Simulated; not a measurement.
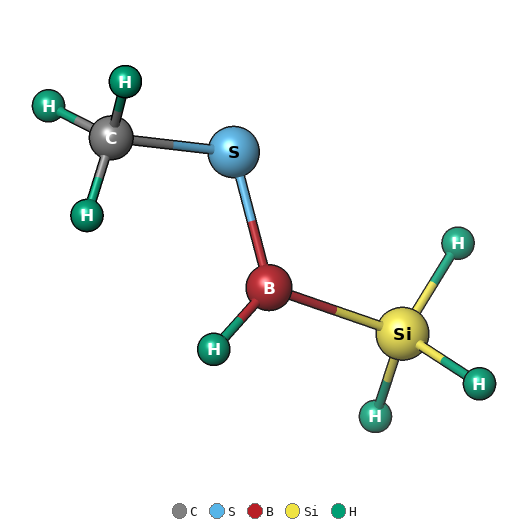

The picture shows the input geometry.

The calculation was set up as follows.

```yaml
crystal:
  periodic: [false, false, false]
  atoms:
    - {symbol: C, position_ang: [-0.937432, 1.975930, 1.004647]}
    - {symbol: S, position_ang: [0.393273, 1.127432, 0.118199]}
    - {symbol: B, position_ang: [-0.110367, -0.532309, -0.084008]}
    - {symbol: Si, position_ang: [1.133984, -1.786993, -1.037894]}
    - {symbol: H, position_ang: [-1.304860, 2.796929, 0.389239]}
    - {symbol: H, position_ang: [-0.540388, 2.379928, 1.935731]}
    - {symbol: H, position_ang: [-1.744999, 1.278016, 1.215662]}
    - {symbol: H, position_ang: [-1.171103, -0.882009, 0.344152]}
    - {symbol: H, position_ang: [0.460082, -2.359640, -2.238313]}
    - {symbol: H, position_ang: [2.393316, -1.128894, -1.481992]}
    - {symbol: H, position_ang: [1.493894, -2.925490, -0.144922]}
basis:
  gaussian: {orbitals: "6-31G*"}
hamiltonian: {xc: {name: r2SCAN}, dispersion: d3bj}
md: {timestep: 0.5 fs, n_steps: 30, ensemble: nvt_langevin, temperature: 500, initial_velocities: maxwell_boltzmann, friction: 0.01, seed: 633}
```

It was started with:

```sh
dft run in.yaml --threads 2 --pin off --events-out ev --progress --plain --max-ram 4352MiB
```

Output (its end):

```
mean field -20536.55110781 eV, -754.7043330378 hartree, gradient 1.3e-5 eV, S^2 0.000000; 1 other end points of the search recorded, 0 dependent functions left out
the calculation of the forces begins
reference -20536.55111799 eV, -754.7043334117 hartree; 24, 24 occupied and 58, 58 virtual orbitals, 1040 factors
md step    30: t =    15.00 fs  T =   222.9 K  F+E_penalty+E_count = -20536.61688132 eV  E_kin = 0.316953 eV  (30 SCF iters)
Total energy: -20536.61689149 eV, -754.7067505435 hartree
Atom 0 at    -0.984229     1.957180     1.034570 Å, force     0.272661    -0.913208     0.365905 eV/Å
Atom 1 at     0.421891     1.150072     0.122561 Å, force    -0.353785    -0.219872     0.364978 eV/Å
Atom 2 at    -0.178200    -0.511965    -0.101162 Å, force    -0.407228    -0.022212    -0.319041 eV/Å
Atom 3 at     1.107726    -1.805364    -1.091009 Å, force     0.022290     0.326622     1.118935 eV/Å
Atom 4 at    -1.415674     2.693018     0.357551 Å, force    -0.775013    -0.427413    -0.165714 eV/Å
Atom 5 at    -0.613271     2.555873     1.857483 Å, force     0.494418    -0.006852     0.428835 eV/Å
Atom 6 at    -1.602662     1.109188     1.468182 Å, force     0.180113     1.378206    -0.867308 eV/Å
Atom 7 at    -1.340320    -0.705737     0.307715 Å, force     1.024837    -0.181323    -0.332612 eV/Å
Atom 8 at     0.751420    -2.250663    -2.428666 Å, force    -0.545970    -0.238916    -0.589240 eV/Å
Atom 9 at     2.427553    -1.168507    -1.310361 Å, force     0.187778     0.195819     0.124684 eV/Å
Atom 10 at     1.363570    -3.022394    -0.244082 Å, force    -0.100101     0.109149    -0.129420 eV/Å
Dipole moment:    -0.342115     0.301540     0.227950 e Å
```

The calculation finished and met its thresholds.

The run behind this (11 atoms in its input) needed 81 s of wall time on 2 threads of Arm Neoverse V2. The host was shared, so the time is rough. The program was a development build.
